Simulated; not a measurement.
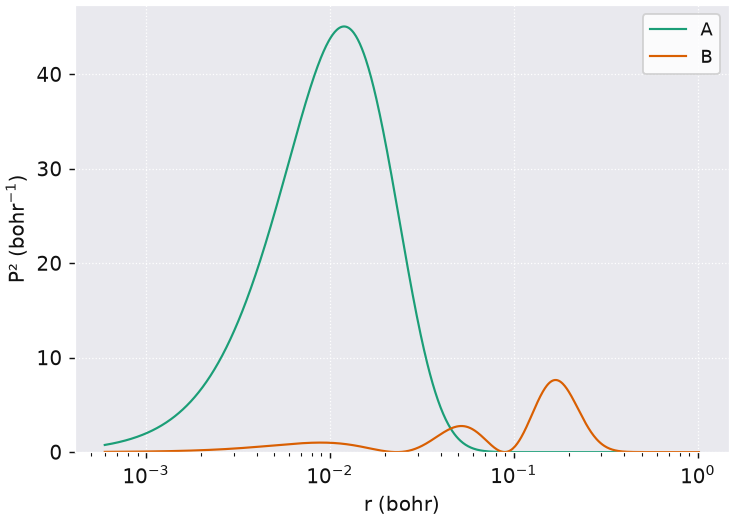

The polonium ion Po⁶⁴⁺ in the configuration [Ar] 4s2. All numbers are computed, not measured: non-relativistic Kohn-Sham, PBE, spin-unpolarised, spherical densities, point nucleus (the in-house radial solver).

```
Z 84
configuration [Ar] 4s2
relativity non-relativistic
functional pbe,pbe
spin unpolarised
nucleus point
```

The plot shows the radial probability densities P² of 1s and 3s.

> Which curve belongs to which orbital?

A is 1s; B is 3s. 1s: outer maximum at 0.0120 bohr, ⟨r⟩ = 0.0180 bohr, 0 nodes, eigenvalue −88.10 keV; 3s: outer maximum at 0.169 bohr, ⟨r⟩ = 0.177 bohr, 2 nodes, eigenvalue −7588 eV.

The run behind this took 0.05 s of wall time on one thread (processor not recorded).
